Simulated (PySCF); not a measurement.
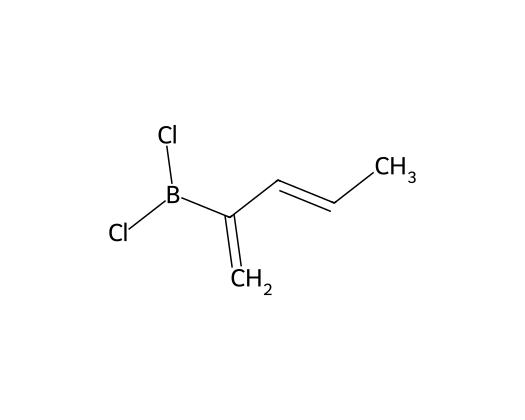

Simulated data, not a measurement (program: PySCF).

A structural formula.

> Give its SMILES.

C=C(/C=C/C)B(Cl)Cl

> What is the molecular formula?

C5H7BCl2.

> An optimisation with PBE0-D3(BJ)/def2-SVP gave a structure of which point group?

C1. Other conformers may differ.

Run time: the PBE0-D3(BJ)/def2-SVP geometry optimisation behind this needed 79 s of wall time on one thread of Arm Neoverse V1. Shared host.
